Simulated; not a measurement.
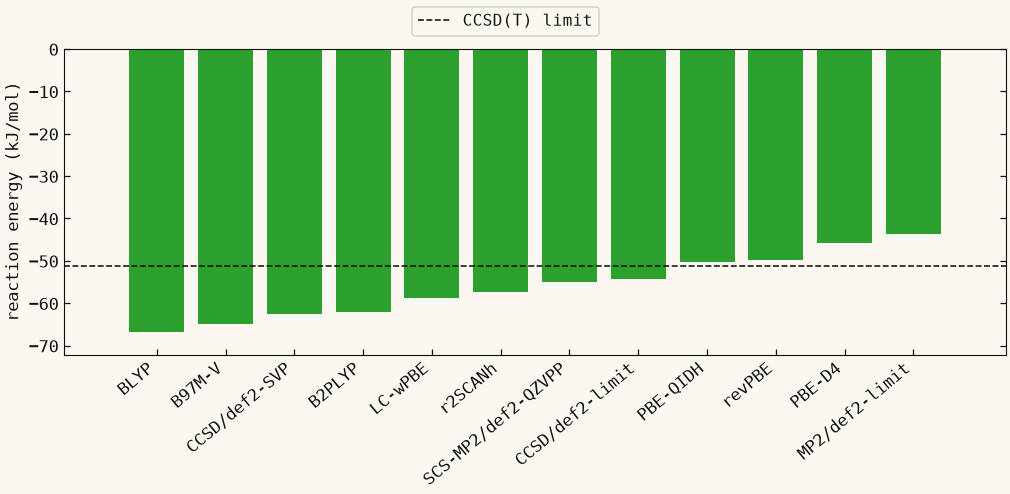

Electronic reaction energy of SiNH₃BrCl (N[SiH](Cl)Br) + HF (F) → SiNH₃ClF (N[SiH](F)Cl) + HBr (Br) (SMILES in brackets) at several levels (functionals in def2-TZVPP unless a basis is named), isolated molecules at PBE0-D4 triple-zeta geometries, minima by their frequencies, no zero-point or thermal terms. The line is frozen-core CCSD(T) at the basis limit (MP2 extrapolated from triple and quadruple zeta, plus CCSD(T) less MP2 in a smaller set). B2PLYP and PBE-QIDH hold a correlation term that converges slowly with the basis, so part of the distance to the limit is basis error. No dispersion term is added to BLYP, B2PLYP, LC-wPBE, r2SCANh, PBE-QIDH and revPBE. The distance of CCSD/def2-SVP and SCS-MP2/def2-QZVPP to the limit includes basis error. The limit lies 6.8 kJ/mol from CCSD(T)/def2-TZVPP, so the line itself is uncertain by a part of that.

> Which level comes closest to the line (CCSD(T) limit), and which misses most?

Closest PBE-QIDH (−50.4 kJ/mol), against −51.2 kJ/mol; farthest BLYP (−66.8 kJ/mol).

> What do zero-point energy and temperature add?

Zero-point change −4.6 kJ/mol; at 298.15 K and 1 bar the CCSD(T) limit plus thermal terms gives an enthalpy of reaction of −57.1 and a free energy of −57.4 kJ/mol (harmonic PBE0-D4 modes, ideal gas).

Caveats: no scalar relativity up to krypton; outer-core shells are correlated without core-valence functions, which makes the correlated values less sure.
